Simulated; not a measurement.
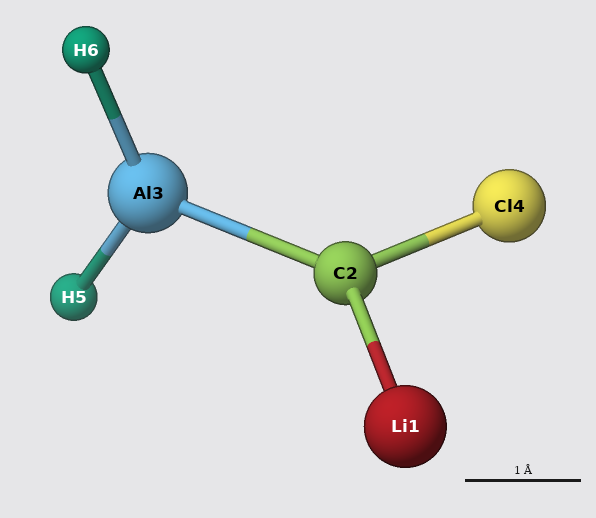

The view is orthographic, and the bar gives the scale. The species has charge +1 and is a spin singlet. The geometry was computed by an optimisation with PBE-D4/def2-SVP. No frequency run is at hand to confirm it as a minimum.

Reconstruct the coordinates (Å) as seen: x to the right, y up, z towards the viewer, origin at the mean of the atomic positions.

```xyz
6
CH2AlClLi
Li   1.26  -1.63   1.80
C    0.74  -0.28   0.28
Al  -0.99   0.42  -0.45
Cl   2.18   0.31  -0.40
H   -1.64  -0.49  -1.58
H   -1.54   1.68   0.36
```

The run behind this (6 atoms in its input) needed 23 s of wall time on 2 threads of Intel Xeon 6975P-C. The host was shared, and the program was a development build.
